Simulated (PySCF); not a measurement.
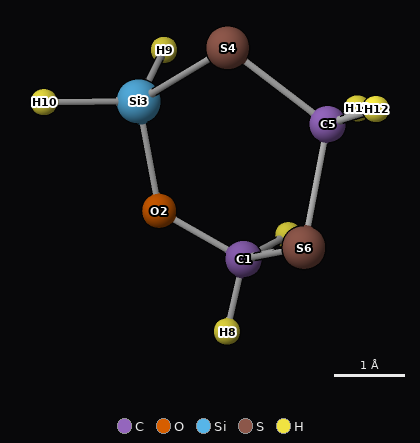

**Figure 1.** The input geometry (ball-and-stick view, seen at a tilt; atoms are numbered from 1 in the order of the input). Bond lengths as drawn: C–H 1.07 to 1.10 Å, C–O 1.40 Å, C–S 1.79 to 1.84 Å, H–Si 1.43 to 1.44 Å, O–Si 1.62 Å and S–Si 2.21 Å.

**C$_{2}$H$_{6}$OS$_{2}$Si: geometry relaxation**

System: C$_{2}$H$_{6}$OS$_{2}$Si.
Method: PBE0-D3(BJ)/def2-SVP geometry optimisation, gas phase (PySCF 2.14.0).

**The program's output**
```
step   0  E = -1239.94131634  max force = 0.034544
step   1  E = -1239.95011609  max force = 0.004650
step   2  E = -1239.95068027  max force = 0.002405
step   3  E = -1239.95100516  max force = 0.002862
step   4  E = -1239.95119945  max force = 0.002233
step   5  E = -1239.95133490  max force = 0.001349
step   6  E = -1239.95137556  max force = 0.000584
step   7  E = -1239.95138516  max force = 0.000119
optimisation converged
```

**Trajectory as extended XYZ (Å, eV, eV/Å), 8 frames, from step=0 to step=7**
```
12
Properties=species:S:1:pos:R:3:forces:R:3 step=0 energy=-33740.52180
C    -1.1602   -0.9379    0.2931    0.2741   1.0689   0.0046
O    -1.3861    0.4380    0.1642   -0.8475  -1.1913   0.4638
Si   -0.4245    1.5908   -0.4435    1.7763  -0.0631   0.9652
S     1.6553    1.2115    0.1877   -0.5687   0.1410  -0.0680
C     1.5476   -0.6250    0.2008   -0.1251   0.6520   1.1495
S     0.2793   -1.3279    1.2903    0.2972  -0.2488   0.2474
H    -1.0492   -1.3926   -0.6894   -0.0319  -0.3695  -0.4928
H    -2.0184   -1.3428    0.8079   -0.4835  -0.5355   0.2778
H    -0.4104    1.5339   -1.8739   -0.2244   0.2105  -1.2758
H    -0.8972    2.7691    0.2446   -0.1359   0.9685  -0.0722
H     1.3884   -0.9909   -0.7924    0.0655  -0.4923  -1.0266
H     2.5152   -0.9545    0.6015    0.0039  -0.1403  -0.1730
12
Properties=species:S:1:pos:R:3:forces:R:3 step=1 energy=-33740.76125
C    -1.1624   -0.9559    0.2586   -0.1137  -0.1869  -0.0660
O    -1.4039    0.4063    0.1769    0.0094   0.2391   0.0645
Si   -0.3720    1.5826   -0.4074    0.0446  -0.0762  -0.1208
S     1.5849    1.2272    0.4007   -0.0716   0.0491  -0.1072
C     1.5414   -0.6024    0.2646   -0.0437  -0.2122  -0.1827
S     0.2805   -1.4319    1.2591   -0.0223   0.0719  -0.0016
H    -1.0502   -1.4074   -0.7490    0.0104   0.0598   0.0729
H    -2.0219   -1.4381    0.7549    0.0661   0.0135  -0.0531
H    -0.4065    1.5633   -1.9067    0.0920  -0.1628   0.0753
H    -0.8276    2.9202    0.0323   -0.0555   0.0229   0.1499
H     1.4403   -0.9298   -0.7899    0.0717   0.1548   0.1615
H     2.5157   -0.9578    0.6268    0.0127   0.0269   0.0075
12
Properties=species:S:1:pos:R:3:forces:R:3 step=2 energy=-33740.77661
C    -1.1741   -0.9490    0.2590    0.0240  -0.0413  -0.0947
O    -1.4088    0.4166    0.1915   -0.0654   0.1062   0.1237
Si   -0.3678    1.5758   -0.4035   -0.0081   0.0254  -0.0597
S     1.5860    1.2281    0.3983    0.0072   0.0731  -0.0139
C     1.5426   -0.6012    0.2588   -0.0398  -0.0962  -0.0389
S     0.2750   -1.4302    1.2477    0.0263   0.0077   0.0058
H    -1.0627   -1.3854   -0.7525    0.0064   0.0054   0.0030
H    -2.0298   -1.4379    0.7503    0.0085   0.0067  -0.0053
H    -0.3840    1.5078   -1.8980    0.0487  -0.0814   0.0116
H    -0.8295    2.9144    0.0410   -0.0118  -0.0293   0.0367
H     1.4547   -0.9093   -0.7967    0.0155   0.0266   0.0122
H     2.5167   -0.9533    0.6250   -0.0115  -0.0029   0.0195
12
Properties=species:S:1:pos:R:3:forces:R:3 step=3 energy=-33740.78545
C    -1.1816   -0.9355    0.2570    0.0393   0.0321  -0.0499
O    -1.4147    0.4337    0.2234   -0.0889  -0.0264   0.1472
Si   -0.3652    1.5697   -0.3959    0.0128   0.0451  -0.0281
S     1.5872    1.2317    0.4043    0.0419   0.0193   0.0488
C     1.5416   -0.6009    0.2524    0.0042   0.0189   0.0538
S     0.2718   -1.4370    1.2302    0.0149  -0.0066  -0.0184
H    -1.0756   -1.3478   -0.7639    0.0126  -0.0105  -0.0272
H    -2.0330   -1.4343    0.7426   -0.0295  -0.0103   0.0053
H    -0.3592    1.4310   -1.8835    0.0017  -0.0019  -0.0300
H    -0.8314    2.9118    0.0347    0.0107  -0.0183  -0.0453
H     1.4666   -0.8903   -0.8064   -0.0177  -0.0395  -0.0618
H     2.5119   -0.9555    0.6260   -0.0019  -0.0018   0.0058
12
Properties=species:S:1:pos:R:3:forces:R:3 step=4 energy=-33740.79073
C    -1.1895   -0.9215    0.2564    0.0449   0.0493  -0.0320
O    -1.4198    0.4497    0.2643   -0.0743  -0.0630   0.1148
Si   -0.3618    1.5616   -0.3865    0.0430   0.0363   0.0013
S     1.5892    1.2334    0.4216    0.0118  -0.0152   0.0490
C     1.5421   -0.6006    0.2485    0.0186   0.0695   0.0470
S     0.2691   -1.4497    1.2087    0.0008  -0.0273   0.0012
H    -1.0881   -1.3038   -0.7767    0.0085  -0.0144  -0.0270
H    -2.0391   -1.4334    0.7318   -0.0224  -0.0102   0.0042
H    -0.3420    1.3593   -1.8671   -0.0219   0.0279  -0.0316
H    -0.8263    2.9134    0.0100    0.0139   0.0031  -0.0687
H     1.4749   -0.8727   -0.8155   -0.0198  -0.0474  -0.0549
H     2.5097   -0.9593    0.6252   -0.0030  -0.0085  -0.0034
12
Properties=species:S:1:pos:R:3:forces:R:3 step=5 energy=-33740.79442
C    -1.1954   -0.9040    0.2556    0.0151   0.0237   0.0090
O    -1.4219    0.4676    0.3189   -0.0322  -0.0611   0.0231
Si   -0.3570    1.5522   -0.3730    0.0513   0.0215   0.0309
S     1.5893    1.2320    0.4497   -0.0188  -0.0407   0.0179
C     1.5409   -0.6010    0.2459    0.0325   0.0694   0.0177
S     0.2655   -1.4703    1.1838   -0.0121  -0.0205   0.0072
H    -1.0969   -1.2469   -0.7925    0.0047  -0.0047  -0.0097
H    -2.0446   -1.4330    0.7134   -0.0112  -0.0040  -0.0026
H    -0.3310    1.2810   -1.8438   -0.0290   0.0341  -0.0153
H    -0.8146    2.9205   -0.0337    0.0100   0.0152  -0.0520
H     1.4781   -0.8539   -0.8245   -0.0123  -0.0266  -0.0163
H     2.5061   -0.9678    0.6211    0.0020  -0.0063  -0.0099
12
Properties=species:S:1:pos:R:3:forces:R:3 step=6 energy=-33740.79553
C    -1.1948   -0.9034    0.2555    0.0054   0.0087  -0.0024
O    -1.4219    0.4678    0.3230   -0.0074  -0.0181   0.0096
Si   -0.3559    1.5532   -0.3699    0.0261  -0.0037   0.0113
S     1.5886    1.2287    0.4556   -0.0187  -0.0230   0.0030
C     1.5408   -0.6027    0.2475    0.0143   0.0301  -0.0052
S     0.2647   -1.4744    1.1835   -0.0098  -0.0088   0.0106
H    -1.0936   -1.2426   -0.7939    0.0019  -0.0011  -0.0008
H    -2.0456   -1.4344    0.7089   -0.0004   0.0011  -0.0038
H    -0.3366    1.2857   -1.8420   -0.0116   0.0162  -0.0030
H    -0.8084    2.9261   -0.0433    0.0031   0.0076  -0.0172
H     1.4746   -0.8561   -0.8234   -0.0034  -0.0058   0.0026
H     2.5064   -0.9714    0.6194    0.0003  -0.0032  -0.0047
12
Properties=species:S:1:pos:R:3:forces:R:3 step=7 energy=-33740.79579
C    -1.1940   -0.9028    0.2545   -0.0031  -0.0030  -0.0011
O    -1.4211    0.4682    0.3235    0.0029   0.0061   0.0010
Si   -0.3541    1.5544   -0.3681    0.0010  -0.0043  -0.0031
S     1.5883    1.2244    0.4585   -0.0038  -0.0030  -0.0010
C     1.5396   -0.6053    0.2488    0.0042  -0.0003  -0.0040
S     0.2625   -1.4765    1.1853   -0.0028   0.0003   0.0022
H    -1.0899   -1.2409   -0.7951    0.0012   0.0017   0.0009
H    -2.0465   -1.4340    0.7044   -0.0005   0.0002  -0.0033
H    -0.3404    1.2947   -1.8419    0.0007   0.0010   0.0020
H    -0.8023    2.9298   -0.0454    0.0002   0.0012   0.0038
H     1.4708   -0.8596   -0.8218   -0.0002   0.0011   0.0036
H     2.5056   -0.9758    0.6183    0.0002  -0.0010  -0.0010
```

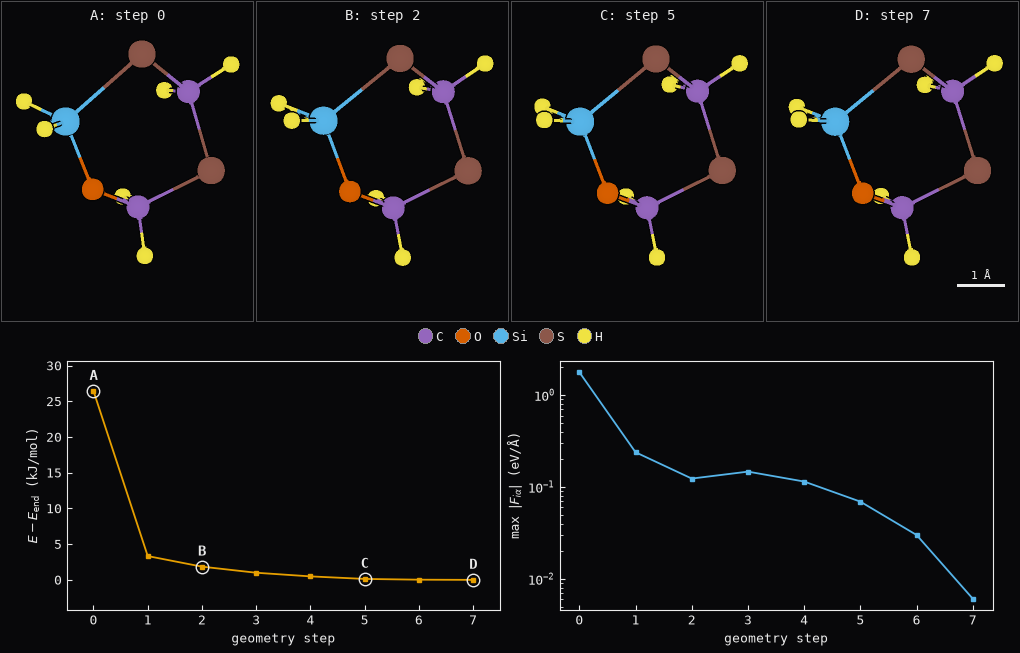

**Figure 2.** Frames of the relaxation (ball-and-stick view, seen at a tilt) above the curves, on which the letters mark them (steps are counted from 0).

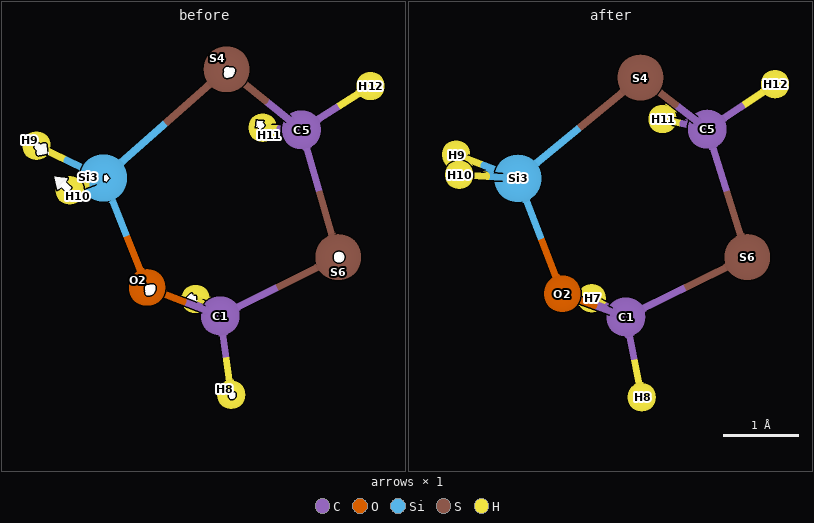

**Figure 3.** Before (left) and after (right) the relaxation, at one scale (ball-and-stick view, seen at a tilt). The white arrows give the displacements, at true length. H10 moves most after the best rigid fit: 0.33 Å. Largest moves by element: H 0.33 Å, S 0.22 Å, O 0.22 Å, Si 0.10 Å, C 0.04 Å. Among the contacts that change: Si3–S4 2.206 → 2.137 Å, Si3–H9 1.432 → 1.497 Å, O2–Si3 1.620 → 1.672 Å, Si3–H10 1.444 → 1.482 Å. Among the angles that change: C1–O2–Si3 129.7° → 121.0°, H9–Si3–H10 120.8° → 112.2°, O2–Si3–H10 102.0° → 108.7°. Over 7 geometry steps the energy falls by 26.4 kJ/mol. Largest force component: 1.8 eV/Å at the start, 0.0061 eV/Å at the end. (Atoms are counted from 1 in the order of the input.)

The run was set up as follows.

**The input**
```
{"job": {"xc": "PBE0", "basis": "def2-SVP", "d3": "d3bj", "grid": 1, "shake": 0.01, "kind": "geom"}, "charge": 0, "multiplicity": 1}
C     -1.160220    -0.937940     0.293090
O     -1.386060     0.437960     0.164230
Si    -0.424540     1.590820    -0.443510
S      1.655250     1.211490     0.187720
C      1.547630    -0.625020     0.200810
S      0.279280    -1.327860     1.290260
H     -1.049150    -1.392570    -0.689390
H     -2.018440    -1.342810     0.807940
H     -0.410430     1.533880    -1.873890
H     -0.897240     2.769110     0.244640
H      1.388400    -0.990880    -0.792410
H      2.515220    -0.954470     0.601470
```

The first line tells a small driver script what to run in PySCF; the rest is the geometry in Å.

Launched with:
```bash
OMP_NUM_THREADS=1 python <driver script> task.json out
```

**Key numbers**

```json
{"quantity": "outcome", "value": "converged"}
{"quantity": "total energy", "value": "−1239.951385 hartree"}
{"quantity": "dipole moment", "value": "1.97 D"}
{"quantity": "point group", "value": "C1"}
{"quantity": "hardware", "value": "1 CPU thread, shared host"}
{"quantity": "wall time", "value": "78 s"}
{"quantity": "peak memory", "value": "0.49 GiB"}
```

Hardware used: one thread of Arm Neoverse V1. The machine was shared with other jobs.
